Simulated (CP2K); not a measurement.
# Core excitations of aminocyclopropane, part 2 of 2

Aim: the absorption lines of gas-phase aminocyclopropane (C K edge), atom by atom, and how they depend on functional, basis and the core-level correction.

CP2K 2026.2; core excitations of aminocyclopropane by linear-response TDDFT with core-valence separation.

So far. Step 2 (Relaxing the start structure): The optimisation converged. Bond lengths (Å): N1–C2 1.449, C2–C3 1.502, C2–C4 1.521, C3–C4 1.521, N–H 1.022, C–H 1.089 to 1.092. Step 4 (GW2X correction, C K edge): Against PBEh(45%) in aug-cc-pVDZ, the leading lines move by +5.82 eV (C2, to 290.62) and +5.96 eV (C3, to 289.93).

## Step 5: Another functional, C K edge

Level of this step: core excitations by linear-response TDDFT with core-valence separation, all-electron GAPW, PBE (CP2K).

Changed: functional from PBEh(45%) to PBE.

run.inp reads:

```
&GLOBAL
  PROJECT mol
  RUN_TYPE ENERGY
  PRINT_LEVEL LOW
  PREFERRED_DIAG_LIBRARY SCALAPACK
&END GLOBAL
&FORCE_EVAL
  &DFT
    BASIS_SET_FILE_NAME EMSL_BASIS_SETS
    POTENTIAL_FILE_NAME POTENTIAL
    AUTO_BASIS RI_XAS MEDIUM
    CHARGE 0
    &MGRID
      CUTOFF 300
      REL_CUTOFF 50
      NGRIDS 5
    &END MGRID
    &QS
      METHOD GAPW
    &END QS
    &POISSON
      PERIODIC NONE
      PSOLVER WAVELET
    &END POISSON
    &SCF
      SCF_GUESS ATOMIC
      EPS_SCF 1.0E-07
      MAX_SCF 60
    &END SCF
    &XC
      &XC_FUNCTIONAL
        &PBE
        &END PBE
      &END XC_FUNCTIONAL
    &END XC
    &XAS_TDP
      &DONOR_STATES
        DEFINE_EXCITED BY_INDEX
        ATOM_LIST 2 3
        STATE_TYPES 1s 1s
        N_SEARCH 4
        LOCALIZE
      &END DONOR_STATES
      TAMM_DANCOFF T
      N_EXCITED 30
      GRID C 150 200
      &KERNEL
        RI_REGION 3
        &XC_FUNCTIONAL
          &PBE
          &END PBE
        &END XC_FUNCTIONAL
      &END KERNEL
    &END XAS_TDP
    &LOCALIZE
    &END LOCALIZE
  &END DFT
  &SUBSYS
    &CELL
      ABC 13 13 13
      PERIODIC NONE
    &END CELL
    &TOPOLOGY
      &CENTER_COORDINATES
      &END CENTER_COORDINATES
    &END TOPOLOGY
    &COORD
      N     1.499024    0.527753    0.417239
      C     0.254135    0.473751   -0.323273
      C    -1.036364    0.259438    0.414114
      C    -0.538260   -0.804178   -0.552498
      H     1.419395    0.010874    1.294793
      H     2.255589    0.092460   -0.115107
      H     0.224596    1.203201   -1.134729
      H    -1.904802    0.855263    0.137767
      H    -0.969614    0.037855    1.479801
      H    -1.064989   -0.934851   -1.497533
      H    -0.138711   -1.721567   -0.120574
    &END COORD
    &KIND N
      BASIS_SET aug-cc-pVDZ
      POTENTIAL ALL
    &END KIND
    &KIND C
      BASIS_SET aug-cc-pVDZ
      POTENTIAL ALL
    &END KIND
    &KIND H
      BASIS_SET aug-cc-pVDZ
      POTENTIAL ALL
    &END KIND
  &END SUBSYS
&END FORCE_EVAL
```

Command:

```bash
> OMP_NUM_THREADS=2 cp2k.psmp -i run.inp -o run.out
```

Numbers of over 12 decimals in the logs are rounded to 6 here.

The program printed:

```text
 [... SCF ...]
 Total energy:                                              -173.034370
 [...]
  # Start of calculations for donor state of type 1s for atom   2 of kind C
    The following localized MO(s) have been associated with the donor state(s)
    based on the overlap with the components of a minimal STO basis:
                                             Spin   MO index     overlap(sum)
                                                1          2          0.98622
[...]
Mulliken population analysis retricted to the associated MO(s) yields:
                                                  Spin  MO index     charge
                                                     1         3      0.989
    Calculations done:
    First singlet XAS excitation energy (eV):                268.845937
  !===========================================================================!
  !     End of TDDFPT driven X-rays absorption spectroscopy calculations      !
  !===========================================================================!
 ENERGY| Total FORCE_EVAL ( QS ) energy [hartree]           -173.034370
```

The job ended after 62 s (2 threads of Arm Neoverse N1, shared host; peak memory 1.2 GiB).

Against PBEh(45%) in aug-cc-pVDZ, the leading line moves by -14.71 eV, to 269.26 eV; the strength of C3's goes from 0.0062 to 0.0020, so the two may not be the same state. For C2 the rule picks another line of the list in the two runs, so no shift is given. The next line of C3 over the strength cut lies 1.65 eV higher, against 0.24.

## Step 6: Another basis, C K edge

Changed: basis from aug-cc-pVDZ to 6-311G**.

run.inp reads:

```
&GLOBAL
  PROJECT mol
  RUN_TYPE ENERGY
  PRINT_LEVEL LOW
  PREFERRED_DIAG_LIBRARY SCALAPACK
&END GLOBAL
&FORCE_EVAL
  &DFT
    BASIS_SET_FILE_NAME EMSL_BASIS_SETS
    POTENTIAL_FILE_NAME POTENTIAL
    AUTO_BASIS RI_XAS MEDIUM
    CHARGE 0
    &MGRID
      CUTOFF 300
      REL_CUTOFF 50
      NGRIDS 5
    &END MGRID
    &QS
      METHOD GAPW
    &END QS
    &POISSON
      PERIODIC NONE
      PSOLVER WAVELET
    &END POISSON
    &SCF
      SCF_GUESS ATOMIC
      EPS_SCF 1.0E-07
      MAX_SCF 60
    &END SCF
    &XC
      &XC_FUNCTIONAL
        &HYB_GGA_XC_PBEH
          _BETA 0.45
        &END HYB_GGA_XC_PBEH
      &END XC_FUNCTIONAL
      &HF
        FRACTION 0.45
        &MEMORY
          MAX_MEMORY 4800
        &END MEMORY
      &END HF
    &END XC
    &XAS_TDP
      &DONOR_STATES
        DEFINE_EXCITED BY_INDEX
        ATOM_LIST 2 3
        STATE_TYPES 1s 1s
        N_SEARCH 4
        LOCALIZE
      &END DONOR_STATES
      TAMM_DANCOFF T
      N_EXCITED 30
      GRID C 150 200
      &KERNEL
        RI_REGION 3
        &XC_FUNCTIONAL
          &HYB_GGA_XC_PBEH
            _BETA 0.45
          &END HYB_GGA_XC_PBEH
        &END XC_FUNCTIONAL
        &EXACT_EXCHANGE
          FRACTION 0.45
        &END EXACT_EXCHANGE
      &END KERNEL
    &END XAS_TDP
    &LOCALIZE
    &END LOCALIZE
  &END DFT
  &SUBSYS
    &CELL
      ABC 13 13 13
      PERIODIC NONE
    &END CELL
    &TOPOLOGY
      &CENTER_COORDINATES
      &END CENTER_COORDINATES
    &END TOPOLOGY
    &COORD
      N     1.499024    0.527753    0.417239
      C     0.254135    0.473751   -0.323273
      C    -1.036364    0.259438    0.414114
      C    -0.538260   -0.804178   -0.552498
      H     1.419395    0.010874    1.294793
      H     2.255589    0.092460   -0.115107
      H     0.224596    1.203201   -1.134729
      H    -1.904802    0.855263    0.137767
      H    -0.969614    0.037855    1.479801
      H    -1.064989   -0.934851   -1.497533
      H    -0.138711   -1.721567   -0.120574
    &END COORD
    &KIND N
      BASIS_SET 6-311G**
      POTENTIAL ALL
    &END KIND
    &KIND C
      BASIS_SET 6-311G**
      POTENTIAL ALL
    &END KIND
    &KIND H
      BASIS_SET 6-311G**
      POTENTIAL ALL
    &END KIND
  &END SUBSYS
&END FORCE_EVAL
```

The program printed:

```text
 [... SCF ...]
 Total energy:                                              -173.100191
 [...]
  # Start of calculations for donor state of type 1s for atom   2 of kind C
    The following localized MO(s) have been associated with the donor state(s)
    based on the overlap with the components of a minimal STO basis:
                                             Spin   MO index     overlap(sum)
                                                1          2          0.99905
[...]
Mulliken population analysis retricted to the associated MO(s) yields:
                                                  Spin  MO index     charge
                                                     1         3      1.000
    Calculations done:
    First singlet XAS excitation energy (eV):                284.435920
  !===========================================================================!
  !     End of TDDFPT driven X-rays absorption spectroscopy calculations      !
  !===========================================================================!
 ENERGY| Total FORCE_EVAL ( QS ) energy [hartree]           -173.100191
```

The job ended after 59 s (2 threads; peak memory 1.3 GiB; 96 s of CPU time).

Against PBEh(45%) in aug-cc-pVDZ, the leading lines move by +0.37 eV (C2, to 285.17) and +0.47 eV (C3, to 284.44); the strength of C2's goes from 0.0129 to 0.0241. The next line of C2 over the strength cut lies 0.70 eV higher, against 0.53.

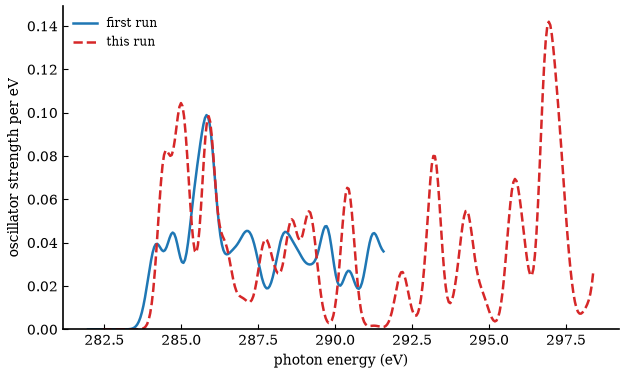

This run beside the first.

## Step 7: Full TDDFT, C K edge

Changed: the Tamm–Dancoff approximation dropped. The orbitals of the earlier run with this functional and basis are copied in, so most of the SCF is skipped.

run.inp reads:

```
&GLOBAL
  PROJECT mol
  RUN_TYPE ENERGY
  PRINT_LEVEL LOW
  PREFERRED_DIAG_LIBRARY SCALAPACK
&END GLOBAL
&FORCE_EVAL
  &DFT
    BASIS_SET_FILE_NAME EMSL_BASIS_SETS
    POTENTIAL_FILE_NAME POTENTIAL
    AUTO_BASIS RI_XAS MEDIUM
    CHARGE 0
    &MGRID
      CUTOFF 300
      REL_CUTOFF 50
      NGRIDS 5
    &END MGRID
    &QS
      METHOD GAPW
    &END QS
    &POISSON
      PERIODIC NONE
      PSOLVER WAVELET
    &END POISSON
    &SCF
      SCF_GUESS RESTART
      EPS_SCF 1.0E-07
      MAX_SCF 60
    &END SCF
    &XC
      &XC_FUNCTIONAL
        &HYB_GGA_XC_PBEH
          _BETA 0.45
        &END HYB_GGA_XC_PBEH
      &END XC_FUNCTIONAL
      &HF
        FRACTION 0.45
        &MEMORY
          MAX_MEMORY 4800
        &END MEMORY
      &END HF
    &END XC
    &XAS_TDP
      &DONOR_STATES
        DEFINE_EXCITED BY_INDEX
        ATOM_LIST 2 3
        STATE_TYPES 1s 1s
        N_SEARCH 4
        LOCALIZE
      &END DONOR_STATES
      TAMM_DANCOFF F
      N_EXCITED 30
      GRID C 150 200
      &KERNEL
        RI_REGION 3
        &XC_FUNCTIONAL
          &HYB_GGA_XC_PBEH
            _BETA 0.45
          &END HYB_GGA_XC_PBEH
        &END XC_FUNCTIONAL
        &EXACT_EXCHANGE
          FRACTION 0.45
        &END EXACT_EXCHANGE
      &END KERNEL
    &END XAS_TDP
    &LOCALIZE
    &END LOCALIZE
  &END DFT
  &SUBSYS
    &CELL
      ABC 13 13 13
      PERIODIC NONE
    &END CELL
    &TOPOLOGY
      &CENTER_COORDINATES
      &END CENTER_COORDINATES
    &END TOPOLOGY
    &COORD
      N     1.499024    0.527753    0.417239
      C     0.254135    0.473751   -0.323273
      C    -1.036364    0.259438    0.414114
      C    -0.538260   -0.804178   -0.552498
      H     1.419395    0.010874    1.294793
      H     2.255589    0.092460   -0.115107
      H     0.224596    1.203201   -1.134729
      H    -1.904802    0.855263    0.137767
      H    -0.969614    0.037855    1.479801
      H    -1.064989   -0.934851   -1.497533
      H    -0.138711   -1.721567   -0.120574
    &END COORD
    &KIND N
      BASIS_SET aug-cc-pVDZ
      POTENTIAL ALL
    &END KIND
    &KIND C
      BASIS_SET aug-cc-pVDZ
      POTENTIAL ALL
    &END KIND
    &KIND H
      BASIS_SET aug-cc-pVDZ
      POTENTIAL ALL
    &END KIND
  &END SUBSYS
&END FORCE_EVAL
```

The program printed:

```text
 [... SCF ...]
 Total energy:                                              -173.081919
 [...]
  # Start of calculations for donor state of type 1s for atom   2 of kind C
    The following localized MO(s) have been associated with the donor state(s)
    based on the overlap with the components of a minimal STO basis:
                                             Spin   MO index     overlap(sum)
                                                1          2          0.99059
[...]
Mulliken population analysis retricted to the associated MO(s) yields:
                                                  Spin  MO index     charge
                                                     1         3      0.992
    Calculations done:
    First singlet XAS excitation energy (eV):                283.971076
  !===========================================================================!
  !     End of TDDFPT driven X-rays absorption spectroscopy calculations      !
  !===========================================================================!
 ENERGY| Total FORCE_EVAL ( QS ) energy [hartree]           -173.081919
```

Run time: 33 s. Hardware: 2 threads; peak memory 1.6 GiB; 56 s of CPU time.

Against PBEh(45%) in aug-cc-pVDZ, the leading lines stay where they were.

## Step 8: The C K edge level by level

```tsv
level	exact exchange (%)	C2 (eV)	C3 (eV)
PBE	0	271.77*	269.26
PBEh(45%)	45	284.80	283.97
PBEh(45%) + GW2X	45	290.62	289.93
```

Leading lines; a star marks one with a weaker line over the strength cut below it.

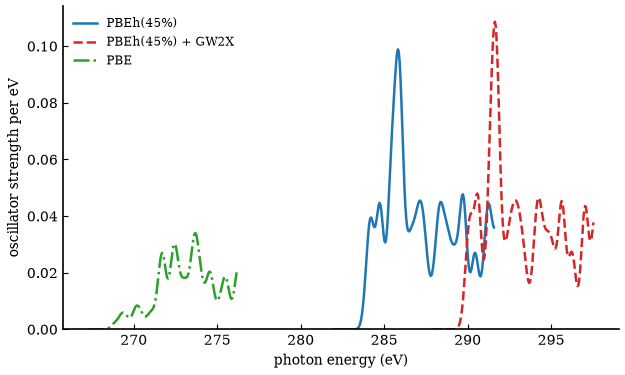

The spectrum at each level.

## Step 9: Results

| Item | Value |
| --- | --- |
| C 1s ionisation energy, PBEh(45%) + GW2X | C2 292.52 and C3 291.80 eV |
| C K edge, leading lines, PBEh(45%) + GW2X | C2 290.62 eV and C3 289.93 eV |

At PBEh(45%) + GW2X the leading lines run from C3 (bonded to 2 C and 2 H) to C2 (bonded to 2 C, N and H) over 0.69 eV. Lines are vertical, at one geometry, with no vibrational structure. GW2X ionisation energies and lines can be off by 1 to 2 eV either way, and a good line position may hide errors that cancel. Atoms with the same bonds but other surroundings in this conformer are left out. These values hold no scalar relativity, about 0.1 eV for C 1s. Rydberg lines, and the discretised continuum above threshold, depend on the basis and the box.

[Banner, clock and machine lines of the logs are left out without a mark of their own.]

[Logs are printed without paths, hosts, clocks, repeated set-up lines and the standing remarks that a program may print on its own settings, such as how far it seeks lower states.]

[Hosts, paths, dates, database ids (printed as entryN), source tags and the programs' standing remarks are cut or masked in the printed files.]
